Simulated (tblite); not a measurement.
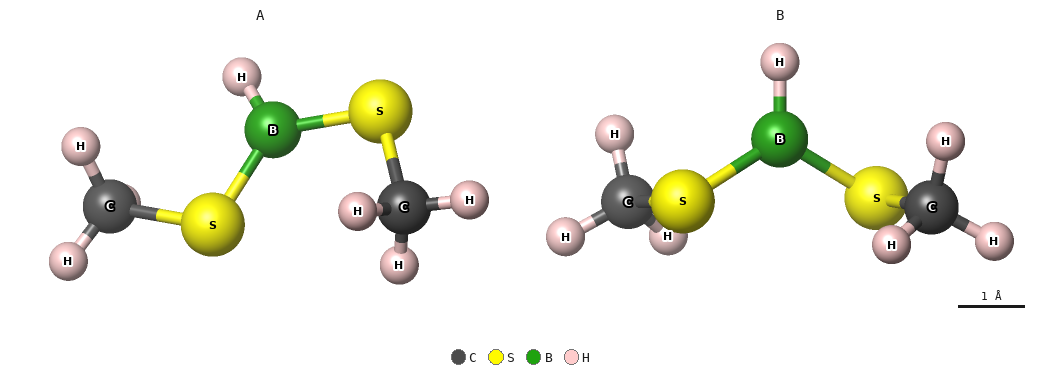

Two geometries of C2H7BS2, drawn at one scale. One is the start of a relaxation, the other its converged end. A ball-and-stick model, seen at a tilt.

Level of theory: GFN2-xTB geometry optimisation, gas phase in tblite. 

Which of the two is the end point?

Answer. Structure A is the relaxed one. The largest move after the best rigid fit is that of an S atom, 1.61 Å. By element the largest moves are S 1.61 Å, H 1.24 Å, B 0.51 Å, C 0.27 Å. Near-neighbour distances that change, for instance: B–S 1.876 → 1.770 Å, B–S 1.887 → 1.783 Å, C–H 1.120 → 1.084 Å, C–S 1.805 → 1.827 Å. Among the angles between lasting bonds that change: B–S–C 93.4° → 102.1°, C–S–B 94.9° → 103.5°, S–C–H 110.5° → 107.0°. Groups turn about C–S by about 120°, B–S by about 90°, B–S by about 90°. After 175 geometry steps the energy has fallen by 32.0 kcal/mol. Cost: 0.91 s on 1 thread of Arm Neoverse V1, with other jobs on the host.
